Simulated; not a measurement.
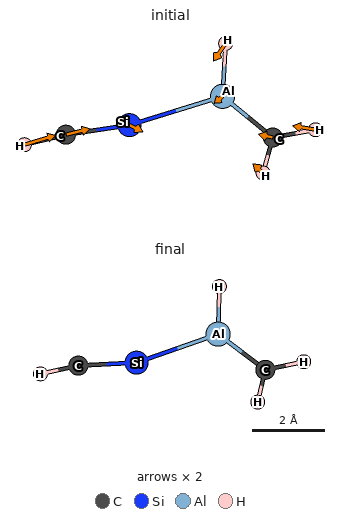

The structure of C2H4AlSi (charge −1) before (top) and after (bottom) a relaxation, at one scale. The orange arrows give the displacements, magnified 2 times.

A ball-and-stick model, seen from a free direction.



Theory: RKS PBE-D4/def2-SVPD. Set-up: force threshold 0.03 eV/Å; at most 250 steps.

Question: Describe what moved and what it gained.

Answer: The largest move after the best rigid fit is that of an H atom, 0.47 Å. By element the largest moves are H 0.47 Å, C 0.36 Å, Si 0.24 Å, Al 0.18 Å. Some distances before and after: Al–Si 2.760 → 2.453 Å, Al–C 2.041 → 1.845 Å, Al–H 1.794 → 1.615 Å, C–Si 1.807 → 1.644 Å. Among the angles between lasting bonds that change: C–Si–Al 169.6° → 160.2°, Si–C–H 174.0° → 168.6°. The energy falls by 166.4 kJ/mol in 7 accepted moves (8 points after the start). The largest force component goes from 3.3 to 0.012 eV/Å. The line search rejected the trial step at point 7 of the run, counted from 0. Cost: 20 s on 2 threads of Arm Neoverse V1 (shared host).
